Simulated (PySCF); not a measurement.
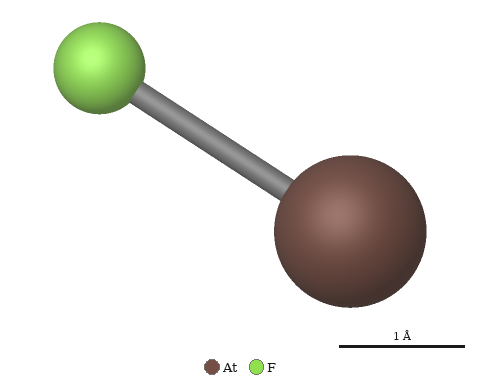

A diatomic species, drawn at its MP2/aug-cc-pVDZ(-PP) (UHF) bond length. Charge −1, doublet. Singly occupied orbitals: σ↑. Program: PySCF 2.14.0; At aug-cc-pVDZ-PP with ECP60, F aug-cc-pVDZ; scalar-relativistic core potentials.

Give the equilibrium distance, the harmonic wavenumber and the dissociation energy to ground-configuration atoms with BHandHLYP/aug-cc-pVDZ(-PP) (UKS); MP2/aug-cc-pVDZ(-PP) (UHF); PBE0/aug-cc-pVDZ(-PP) (UKS).

The species is AtF(-).

```
                           level  r_e (Å)  ω_e (cm⁻¹)  D_e (eV)
BHandHLYP/aug-cc-pVDZ(-PP) (UKS)    2.416         287      1.66
      MP2/aug-cc-pVDZ(-PP) (UHF)    2.400         296      1.55
     PBE0/aug-cc-pVDZ(-PP) (UKS)    2.424         276      1.87
```
